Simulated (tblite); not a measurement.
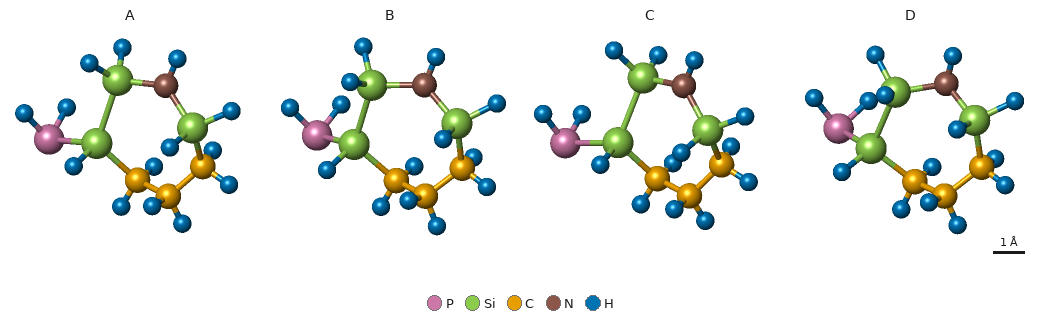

4 geometries from one relaxation of C₃H₁₄NPSi₃, in shuffled order. A ball-and-stick model, seen at a tilt.

Method: tblite 0.8.0, GFN2-xTB geometry optimisation, gas phase. 

Put them in the order of the run, from the start to the converged end.

D, B, A, C. They are steps 0, 66, 94, 164, at +49.1 kJ/mol, +6.29 kJ/mol, +2.70 kJ/mol relative to the last. The atom that moves furthest after the best rigid fit is an H atom (2.01 Å). Largest moves by element: H 2.01 Å, P 0.85 Å, Si 0.77 Å, N 0.67 Å, C 0.31 Å. Near-neighbour distances that change, for instance: Si–Si 2.828 → 3.164 Å, C–Si 1.857 → 1.902 Å, C–Si 1.870 → 1.915 Å, N–Si 1.696 → 1.733 Å. Among the angles between lasting bonds that change: Si–N–Si 112.7° → 131.5°, Si–Si–N 115.0° → 105.4°, P–Si–H 107.8° → 102.1°. Among other motions, torsion angles change about Si–Si by about 70°, C–Si by about 25°. After 164 geometry steps the energy has fallen by 49.1 kJ/mol. Cost: 3.8 s on 1 thread of Arm Neoverse N1, with other jobs on the host.
